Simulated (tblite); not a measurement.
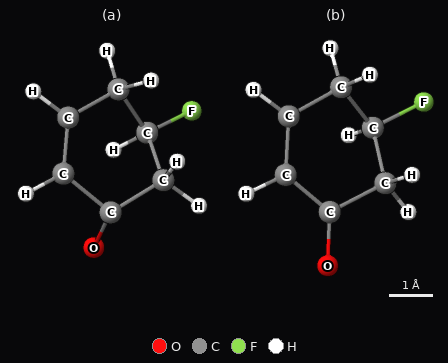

The structure of C6H7FO (charge −1, multiplicity 2) before (left) and after (right) a relaxation, at one scale.

The picture is a ball-and-stick view, seen at a tilt.

Method: tblite 0.8.0, GFN2-xTB geometry optimisation, gas phase. 

> Describe what moved and what it gained.

The atom that moves furthest after the best rigid fit is the O atom (1.18 Å). Largest moves by element: O 1.18 Å, H 0.61 Å, F 0.40 Å, C 0.22 Å. Some distances before and after: C–O 1.405 → 1.269 Å, C–C 1.496 → 1.398 Å, C–F 1.351 → 1.414 Å, C–C 1.484 → 1.545 Å. Bond angles that change, for instance: O–C–C 111.0° → 126.0°, C–C–C 103.4° → 111.1°, F–C–H 112.0° → 104.6°. The energy falls by 160.9 kJ/mol in 63 geometry steps. Cost: 0.34 s on 1 thread of Arm Neoverse V1 (shared host).
